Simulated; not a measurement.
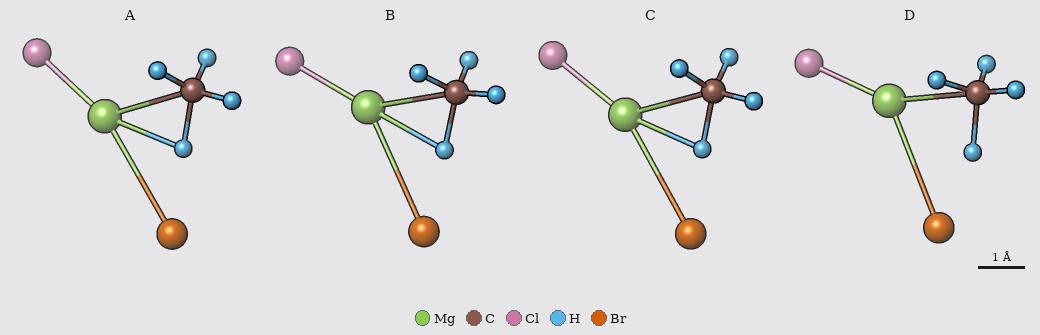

4 geometries from one constrained relaxation of CH4BrClMg, in shuffled order. The picture is a ball-and-stick view, seen from a free direction.

The reaction that was planned forms Mg1–Br5, C2–H4 and breaks Mg1–C2, H4–Br5 (atoms numbered from 1 in input order).

All numbers below come from RKS PBE0-D4/def2-SVP. Set-up: held fixed: the distance between atoms 1 (Mg) and 5 (Br), the distance between atoms 2 (C) and 4 (H), the distance between atoms 1 (Mg) and 2 (C), the distance between atoms 4 (H) and 5 (Br), counting from 1; force threshold 0.04 eV/Å; at most 150 steps.

**Order the frames from highest to lowest energy.**

D, B, C, A. They are steps 0, 1, 2, 5, at +0.271 eV, +0.104 eV, +0.051 eV relative to the last. After 5 geometry steps the energy has fallen by 0.271 eV. Largest force component left free by the constraints: 0.76 eV/Å at the start, 0.0064 eV/Å at the end. The Mg atom moves most after the best rigid fit: 0.36 Å. By element the largest moves are Mg 0.36 Å, Br 0.34 Å, Cl 0.31 Å, H 0.28 Å, C 0.14 Å. Some distances before and after: H–Mg 2.482 → 2.163 Å, Cl–Mg 2.133 → 2.189 Å, C–H 1.082 → 1.098 Å. Among the angles between lasting bonds that change: Cl–Mg–Br 135.4° → 160.1°, Mg–C–H 179.2° → 154.6°, C–Mg–Cl 149.6° → 125.9°. Cost: 10 s on 4 threads of Arm Neoverse V2, on a shared host.
